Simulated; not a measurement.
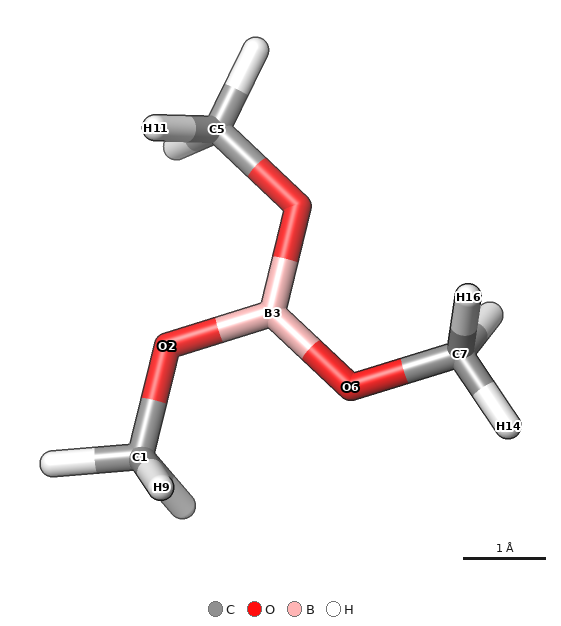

Figure 1. The input geometry (stick view, seen at a tilt; atoms are numbered from 1 in the order of the input).

# C3H9BO3: geometry relaxation

- system: C3H9BO3, SMILES COB(OC)OC
- method: RKS PBE0-D4/def2-SVP

Figures and captions count atoms from 1; the log counts them from 0 in places.

Output
```
The last accepted step is kept in [file] (removed where the run ends without a failure and the disk answers)
Engine: dft, aarch64-unknown-linux-gnu
Functional definition: PBE0
  parameter a = 0.25
  parameter kappa = 0.804
  parameter beta = 0.06672455060314922
  exchange = (1 - a)*pbe_x(kappa = kappa, mu = beta*pi^2/3) + a*exact_x
  correlation = pbe_c(beta = beta)
1577 factors; integrals over basis functions are off by at most 3.8e-4 eV
mean field evaluation 1: about -10051.9479 eV, gradient 6.2e1 eV
mean field evaluation 2: about -10049.8963 eV, gradient 7.2e1 eV
mean field evaluation 4: about -10059.6107 eV, gradient 2.0e0 eV
mean field evaluation 8: about -10059.7021 eV, gradient 2.9e-2 eV
mean field evaluation 16: about -10059.7021 eV, gradient 8.9e-6 eV
mean field -10059.70208868 eV, -369.6872330480 hartree, gradient 8.9e-6 eV, S^2 0.000000; 0 other end points of the search recorded, 0 dependent functions left out
the calculation of the forces begins
reference -10059.70212115 eV, -369.6872342412 hartree; 28, 28 occupied and 115, 115 virtual orbitals, 1577 factors
relax step   1: F+E_penalty+E_count = -10059.95065536 eV  Δ(F+E_penalty+E_count) = +0.000e0 eV  max|allowed force component| = 5.911e-1 eV/Å  Δτ_max = 0.0000 Å  (26 SCF iters, accepted)
these checks for a lower state are left out or cut short: starts, cluster_reference, orbital_swaps, neighbouring_geometries, increment
1577 factors; integrals over basis functions are off by at most 3.8e-4 eV
mean field -10059.71638726 eV, -369.6877585110 hartree, gradient 1.0e-5 eV, S^2 0.000000; 0 other end points of the search recorded, 0 dependent functions left out
the calculation of the forces begins
reference -10059.71641960 eV, -369.6877596997 hartree; 28, 28 occupied and 115, 115 virtual orbitals, 1577 factors
relax step   2: F+E_penalty+E_count = -10059.96500351 eV  Δ(F+E_penalty+E_count) = -1.435e-2 eV  max|allowed force component| = 2.750e-1 eV/Å  Δτ_max = 0.0067 Å  (30 SCF iters, accepted)
these checks for a lower state are left out or cut short: starts, cluster_reference, orbital_swaps, neighbouring_geometries, increment
1577 factors; integrals over basis functions are off by at most 3.7e-4 eV
mean field -10059.71909776 eV, -369.6878581201 hartree, gradient 1.0e-5 eV, S^2 0.000000; 0 other end points of the search recorded, 0 dependent functions left out
the calculation of the forces begins
reference -10059.71912998 eV, -369.6878593043 hartree; 28, 28 occupied and 115, 115 virtual orbitals, 1577 factors
relax step   3: F+E_penalty+E_count = -10059.96776544 eV  Δ(F+E_penalty+E_count) = -2.762e-3 eV  max|allowed force component| = 2.144e-2 eV/Å  Δτ_max = 0.0038 Å  (30 SCF iters, accepted)
these checks for a lower state are left out or cut short: starts, cluster_reference, orbital_swaps, neighbouring_geometries, increment
1577 factors; integrals over basis functions are off by at most 3.7e-4 eV
mean field evaluation 32: about -10059.7192 eV, gradient 1.5e-1 eV
mean field -10059.71929150 eV, -369.6878652399 hartree, gradient 6.1e-6 eV, S^2 0.000000; 0 other end points of the search recorded, 0 dependent functions left out
the calculation of the forces begins
reference -10059.71932372 eV, -369.6878664240 hartree; 28, 28 occupied and 115, 115 virtual orbitals, 1577 factors
relax step   4: F+E_penalty+E_count = -10059.96787071 eV  Δ(F+E_penalty+E_count) = -1.053e-4 eV  max|allowed force component| = 1.365e-2 eV/Å  Δτ_max = 0.0027 Å  (22 SCF iters, accepted)
these checks for a lower state are left out or cut short: starts, cluster_reference, orbital_swaps, neighbouring_geometries, increment
1577 factors; integrals over basis functions are off by at most 3.7e-4 eV
mean field -10059.71937276 eV, -369.6878682261 hartree, gradient 6.2e-6 eV, S^2 0.000000; 0 other end points of the search recorded, 0 dependent functions left out
the calculation of the forces begins
reference -10059.71940498 eV, -369.6878694103 hartree; 28, 28 occupied and 115, 115 virtual orbitals, 1577 factors
relax step   5: F+E_penalty+E_count = -10059.96789776 eV  Δ(F+E_penalty+E_count) = -2.705e-5 eV  max|allowed force component| = 6.214e-3 eV/Å  Δτ_max = 0.0015 Å  (22 SCF iters, accepted)
these checks for a lower state are left out or cut short: starts, cluster_reference, orbital_swaps, neighbouring_geometries, increment
1577 factors; integrals over basis functions are off by at most 3.7e-4 eV
mean field -10059.71937316 eV, -369.6878682409 hartree, gradient 3.0e-5 eV, S^2 0.000000; 0 other end points of the search recorded, 0 dependent functions left out
the calculation of the forces begins
reference -10059.71940539 eV, -369.6878694252 hartree; 28, 28 occupied and 115, 115 virtual orbitals, 1577 factors
relax step   6: F+E_penalty+E_count = -10059.96789821 eV  Δ(F+E_penalty+E_count) = -4.521e-7 eV  max|allowed force component| = 7.707e-3 eV/Å  Δτ_max = 0.0004 Å  (19 SCF iters, accepted)
these checks for a lower state are left out or cut short: starts, cluster_reference, orbital_swaps, neighbouring_geometries, increment
1577 factors; integrals over basis functions are off by at most 3.7e-4 eV
mean field -10059.71938761 eV, -369.6878687721 hartree, gradient 3.3e-5 eV, S^2 0.000000; 0 other end points of the search recorded, 0 dependent functions left out
the calculation of the forces begins
reference -10059.71941984 eV, -369.6878699564 hartree; 28, 28 occupied and 115, 115 virtual orbitals, 1577 factors
relax step   7: F+E_penalty+E_count = -10059.96790005 eV  Δ(F+E_penalty+E_count) = -1.839e-6 eV  max|allowed force component| = 8.213e-4 eV/Å  Δτ_max = 0.0003 Å  (18 SCF iters, accepted)
1577 factors; integrals over basis functions are off by at most 3.7e-4 eV
mean field evaluation 64: about -10059.7194 eV, gradient 8.8e-4 eV
```

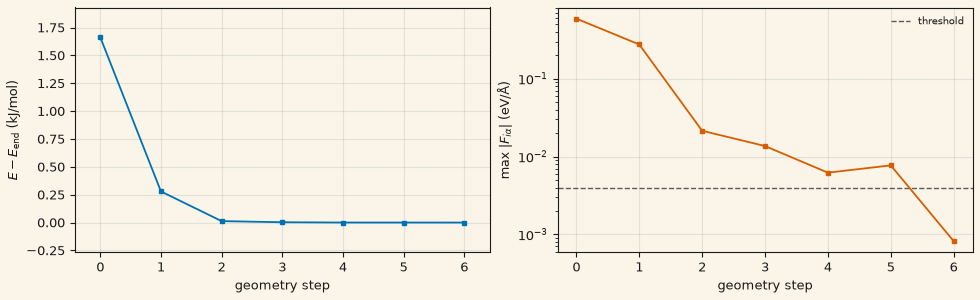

Figure 2. Progress of the relaxation, step by step (the first geometry is step 0 here and step 1 in the log). The largest moves after the best rigid fit, 0.010 Å, are those of H10, H12 and H14. By element the largest moves are H 0.010 Å, C 0.006 Å, O 0.004 Å. B stays in place. Among the contacts that change: C1–H10 1.090 → 1.100 Å, C1–O2 1.412 → 1.403 Å. Over 6 geometry steps the energy falls by 1.66 kJ/mol. Largest force component: 0.59 eV/Å at the start, 0.00082 eV/Å at the end. (Atoms are counted from 1 in the order of the input.)

```
mean field -10059.71938761 eV, -369.6878687721 hartree, gradient 3.3e-5 eV, S^2 0.000000; 1 other end points of the search recorded, 0 dependent functions left out
the calculation of the forces begins
reference -10059.71941984 eV, -369.6878699564 hartree; 28, 28 occupied and 115, 115 virtual orbitals, 1577 factors
Total energy: -10059.96793228 eV, -369.6970026200 hartree
Atom 0 at    -0.494563     2.340647    -0.190213 Å, force    -0.000096    -0.000046     0.000087 eV/Å
Atom 1 at     0.420818     1.294767     0.002271 Å, force    -0.000086    -0.000166     0.000221 eV/Å
Atom 2 at     0.001910    -0.000203     0.004753 Å, force     0.000132    -0.000047    -0.000821 eV/Å
Atom 3 at     0.899966    -1.005638     0.191926 Å, force    -0.000169     0.000139     0.000117 eV/Å
Atom 4 at     2.260462    -0.720989     0.383827 Å, force    -0.000018     0.000111     0.000135 eV/Å
Atom 5 at    -1.315052    -0.289746    -0.180226 Å, force     0.000152     0.000071     0.000231 eV/Å
Atom 6 at    -1.760236    -1.620388    -0.180079 Å, force     0.000068    -0.000045     0.000108 eV/Å
Atom 7 at    -1.002641     2.263408    -1.165746 Å, force     0.000053    -0.000068    -0.000019 eV/Å
Atom 8 at    -1.271486     2.351650     0.592107 Å, force     0.000009     0.000018     0.000017 eV/Å
Atom 9 at     0.056009     3.291805    -0.153792 Å, force     0.000035    -0.000073     0.000011 eV/Å
Atom 10 at     2.424892    -0.103156     1.282188 Å, force     0.000013     0.000008    -0.000012 eV/Å
Atom 11 at     2.797718    -1.672449     0.507282 Å, force    -0.000085     0.000008     0.000015 eV/Å
Atom 12 at     2.689630    -0.181597    -0.476755 Å, force    -0.000064    -0.000044    -0.000066 eV/Å
Atom 13 at    -2.847377    -1.620268    -0.345256 Å, force     0.000044     0.000065     0.000008 eV/Å
Atom 14 at    -1.281345    -2.210656    -0.978837 Å, force     0.000032     0.000072    -0.000036 eV/Å
Atom 15 at    -1.548462    -2.121078     0.779209 Å, force    -0.000022    -0.000004     0.000004 eV/Å
Dipole moment:    -0.000007    -0.000027    -0.000061 e Å
```

Trajectory as extended XYZ (Å, eV, eV/Å), 7 frames, from step=1 to step=7
```
16
Properties=species:S:1:pos:R:3:forces:R:3 step=1 energy=-10059.95066
C    -0.4999    2.3436   -0.1913    0.4150  -0.4454   0.0859
O     0.4250    1.2948    0.0027   -0.1562   0.0674  -0.0273
B     0.0019   -0.0003    0.0045   -0.0002  -0.0005   0.0008
O     0.8979   -1.0095    0.1918    0.1361   0.1044   0.0148
C     2.2656   -0.7176    0.3845   -0.5911  -0.1436  -0.0823
O    -1.3174   -0.2862   -0.1808    0.0206  -0.1705   0.0117
C    -1.7601   -1.6267   -0.1796    0.1765   0.5879  -0.0035
H    -0.9978    2.2589   -1.1608   -0.1622   0.0016  -0.2550
H    -1.2653    2.3467    0.5893   -0.2307   0.0240   0.1935
H     0.0537    3.2822   -0.1537    0.1134   0.2959   0.0024
H     2.4184   -0.1061    1.2778    0.0766   0.1753   0.2337
H     2.7909   -1.6654    0.5053    0.1963  -0.2454   0.0405
H     2.6819   -0.1831   -0.4734    0.1437   0.1557  -0.2153
H    -2.8379   -1.6179   -0.3439   -0.3097  -0.0504  -0.0444
H    -1.2804   -2.2034   -0.9749    0.1200  -0.1897  -0.2021
H    -1.5464   -2.1141    0.7753    0.0519  -0.1666   0.2466
16
Properties=species:S:1:pos:R:3:forces:R:3 step=2 energy=-10059.96500
C    -0.4964    2.3414   -0.1906    0.1967  -0.2038   0.0404
O     0.4253    1.2940    0.0028   -0.1077   0.0708  -0.0196
B     0.0019   -0.0002    0.0046    0.0001  -0.0004  -0.0007
O     0.8970   -1.0092    0.1916    0.1146   0.0599   0.0144
C     2.2620   -0.7196    0.3840   -0.2739  -0.0717  -0.0379
O    -1.3167   -0.2855   -0.1808   -0.0069  -0.1299   0.0058
C    -1.7599   -1.6225   -0.1798    0.0773   0.2750  -0.0023
H    -1.0002    2.2584   -1.1646   -0.0528   0.0117  -0.0716
H    -1.2687    2.3465    0.5922   -0.0716   0.0179   0.0510
H     0.0556    3.2886   -0.1538    0.0204   0.0850  -0.0012
H     2.4192   -0.1033    1.2812    0.0350   0.0498   0.0659
H     2.7954   -1.6703    0.5062    0.0625  -0.0599   0.0121
H     2.6836   -0.1806   -0.4767    0.0533   0.0443  -0.0568
H    -2.8443   -1.6193   -0.3449   -0.0829  -0.0251  -0.0113
H    -1.2782   -2.2059   -0.9779    0.0273  -0.0649  -0.0554
H    -1.5453   -2.1162    0.7790    0.0087  -0.0587   0.0672
16
Properties=species:S:1:pos:R:3:forces:R:3 step=3 energy=-10059.96776
C    -0.4939    2.3388   -0.1901    0.0167  -0.0055   0.0027
O     0.4237    1.2941    0.0026   -0.0210  -0.0055  -0.0033
B     0.0019   -0.0002    0.0045   -0.0002  -0.0001   0.0016
O     0.8979   -1.0078    0.1917    0.0060   0.0214  -0.0007
C     2.2585   -0.7206    0.3836   -0.0132  -0.0120  -0.0014
O    -1.3159   -0.2869   -0.1805    0.0154  -0.0158   0.0026
C    -1.7590   -1.6189   -0.1799   -0.0036   0.0174  -0.0015
H    -1.0015    2.2594   -1.1657   -0.0007   0.0068   0.0050
H    -1.2704    2.3475    0.5927    0.0010   0.0062  -0.0055
H     0.0560    3.2905   -0.1537   -0.0082  -0.0015  -0.0012
H     2.4207   -0.1024    1.2821    0.0062  -0.0035  -0.0043
H     2.7967   -1.6717    0.5067    0.0029   0.0079   0.0001
H     2.6855   -0.1801   -0.4775    0.0048  -0.0032   0.0062
H    -2.8462   -1.6197   -0.3450    0.0053  -0.0064   0.0011
H    -1.2783   -2.2077   -0.9787   -0.0065  -0.0029   0.0046
H    -1.5455   -2.1180    0.7799   -0.0048  -0.0034  -0.0060
16
Properties=species:S:1:pos:R:3:forces:R:3 step=4 energy=-10059.96787
C    -0.4941    2.3397   -0.1901    0.0027   0.0036   0.0003
O     0.4224    1.2944    0.0024   -0.0137   0.0011  -0.0016
B     0.0019   -0.0002    0.0048    0.0003  -0.0002  -0.0017
O     0.8989   -1.0068    0.1918    0.0077   0.0115   0.0010
C     2.2594   -0.7209    0.3837    0.0017  -0.0042   0.0006
O    -1.3155   -0.2882   -0.1804    0.0058  -0.0124   0.0020
C    -1.7597   -1.6195   -0.1800   -0.0045   0.0006  -0.0006
H    -1.0023    2.2618   -1.1657    0.0025   0.0000   0.0031
H    -1.2710    2.3501    0.5923    0.0033  -0.0002  -0.0023
H     0.0557    3.2915   -0.1539   -0.0010  -0.0040   0.0001
H     2.4233   -0.1031    1.2823   -0.0011  -0.0026  -0.0029
H     2.7977   -1.6720    0.5068   -0.0029   0.0029  -0.0005
H     2.6880   -0.1807   -0.4768   -0.0020  -0.0024   0.0025
H    -2.8469   -1.6204   -0.3452    0.0040   0.0012   0.0006
H    -1.2801   -2.2096   -0.9786   -0.0017   0.0027   0.0023
H    -1.5474   -2.1199    0.7795   -0.0009   0.0024  -0.0031
16
Properties=species:S:1:pos:R:3:forces:R:3 step=5 energy=-10059.96790
C    -0.4944    2.3404   -0.1902   -0.0031   0.0052  -0.0009
O     0.4210    1.2948    0.0022    0.0020  -0.0062  -0.0001
B     0.0019   -0.0002    0.0045   -0.0004   0.0001   0.0025
O     0.8999   -1.0057    0.1919   -0.0061   0.0014  -0.0018
C     2.2602   -0.7210    0.3838    0.0060   0.0001   0.0008
O    -1.3151   -0.2896   -0.1803    0.0045   0.0047  -0.0003
C    -1.7601   -1.6202   -0.1800   -0.0029  -0.0053  -0.0003
H    -1.0025    2.2632   -1.1657   -0.0004  -0.0002  -0.0007
H    -1.2714    2.3514    0.5921   -0.0005  -0.0004   0.0006
H     0.0559    3.2917   -0.1537    0.0007   0.0005   0.0001
H     2.4246   -0.1033    1.2823   -0.0003   0.0006   0.0006
H     2.7977   -1.6723    0.5071    0.0001  -0.0008   0.0001
H     2.6894   -0.1814   -0.4766    0.0001   0.0004  -0.0006
H    -2.8472   -1.6203   -0.3451   -0.0008   0.0003  -0.0001
H    -1.2813   -2.2105   -0.9788    0.0005  -0.0003  -0.0005
H    -1.5483   -2.1209    0.7792    0.0004  -0.0001   0.0008
16
Properties=species:S:1:pos:R:3:forces:R:3 step=6 energy=-10059.96790
C    -0.4945    2.3405   -0.1902    0.0001  -0.0009   0.0000
O     0.4208    1.2946    0.0024    0.0020   0.0077  -0.0001
B     0.0019   -0.0002    0.0048    0.0000   0.0000   0.0000
O     0.8998   -1.0056    0.1919    0.0056  -0.0055   0.0011
C     2.2603   -0.7209    0.3838   -0.0008   0.0003  -0.0002
O    -1.3149   -0.2897   -0.1801   -0.0076  -0.0022  -0.0011
C    -1.7601   -1.6203   -0.1801    0.0007   0.0005   0.0000
H    -1.0025    2.2632   -1.1658   -0.0001   0.0001   0.0000
H    -1.2715    2.3515    0.5921   -0.0001   0.0001   0.0000
H     0.0560    3.2916   -0.1537    0.0003   0.0005   0.0001
H     2.4248   -0.1030    1.2821    0.0001   0.0000   0.0000
H     2.7975   -1.6724    0.5074    0.0003  -0.0005   0.0001
H     2.6895   -0.1817   -0.4769    0.0001   0.0000   0.0000
H    -2.8473   -1.6201   -0.3452   -0.0005   0.0000   0.0000
H    -1.2813   -2.2105   -0.9789   -0.0001  -0.0001   0.0000
H    -1.5483   -2.1211    0.7792   -0.0001  -0.0001   0.0000
16
Properties=species:S:1:pos:R:3:forces:R:3 step=7 energy=-10059.96790
C    -0.4946    2.3406   -0.1902   -0.0001   0.0000   0.0001
O     0.4208    1.2948    0.0023   -0.0001  -0.0002   0.0002
B     0.0019   -0.0002    0.0048    0.0001   0.0000  -0.0008
O     0.9000   -1.0056    0.1919   -0.0002   0.0001   0.0001
C     2.2605   -0.7210    0.3838    0.0000   0.0001   0.0001
O    -1.3151   -0.2897   -0.1802    0.0002   0.0001   0.0002
C    -1.7602   -1.6204   -0.1801    0.0001   0.0000   0.0001
H    -1.0026    2.2634   -1.1657    0.0001  -0.0001   0.0000
H    -1.2715    2.3516    0.5921    0.0000   0.0000   0.0000
H     0.0560    3.2918   -0.1538    0.0000  -0.0001   0.0000
H     2.4249   -0.1032    1.2822    0.0000   0.0000   0.0000
H     2.7977   -1.6724    0.5073   -0.0001   0.0000   0.0000
H     2.6896   -0.1816   -0.4768   -0.0001   0.0000  -0.0001
H    -2.8474   -1.6203   -0.3453    0.0000   0.0001   0.0000
H    -1.2813   -2.2107   -0.9788    0.0000   0.0001   0.0000
H    -1.5485   -2.1211    0.7792    0.0000   0.0000   0.0000
```

The run was set up as follows.

Input
```yaml
crystal:
  periodic: [false, false, false]
  atoms:
    - { symbol: C, position_ang: [-0.49987808, 2.34362005, -0.19126637] }
    - { symbol: O, position_ang: [0.42501214, 1.29483934, 0.00267484] }
    - { symbol: B, position_ang: [0.00185414, -0.00027353, 0.00451952] }
    - { symbol: O, position_ang: [0.8979274, -1.00946464, 0.19176555] }
    - { symbol: C, position_ang: [2.26562061, -0.71759428, 0.38450128] }
    - { symbol: O, position_ang: [-1.31736047, -0.28622565, -0.1808309] }
    - { symbol: C, position_ang: [-1.76008255, -1.62671365, -0.17963904] }
    - { symbol: H, position_ang: [-0.99777262, 2.25894726, -1.16082781] }
    - { symbol: H, position_ang: [-1.26529236, 2.3467004, 0.58927038] }
    - { symbol: H, position_ang: [0.05370686, 3.28219811, -0.15372065] }
    - { symbol: H, position_ang: [2.41841291, -0.10612068, 1.27776493] }
    - { symbol: H, position_ang: [2.79092227, -1.66535985, 0.50533737] }
    - { symbol: H, position_ang: [2.68194343, -0.18305241, -0.47341638] }
    - { symbol: H, position_ang: [-2.83792242, -1.61786209, -0.34389837] }
    - { symbol: H, position_ang: [-1.2804265, -2.20344685, -0.97489347] }
    - { symbol: H, position_ang: [-1.54642476, -2.11408151, 0.77531914] }
basis:
  gaussian: { orbitals: def2-SVP }
hamiltonian:
  xc: pbe0
  dispersion: d4
relax:
  f_tol: 0.004
  max_steps: 80
```

Launch command:
```bash
dft run input.yaml --threads 4 --pin off --max-ram 10240MiB --backend cpu --events-out ev --progress --plain --runs-dir out
```

Key numbers

| quantity | value |
| --- | --- |
| outcome | converged |
| total energy | −10059.9679 eV |
| mean-field energy | −10059.7194 eV |
| SCF solution under orbital rotations | stable |
| largest force (length of the vector) at the end | 0.001 eV/Å |
| hardware | 4 threads of Arm Neoverse V1, 24 GiB of memory available, shared host |
| wall time | 21 s (CPU time 78 s) |
| peak memory | 0.41 GiB |
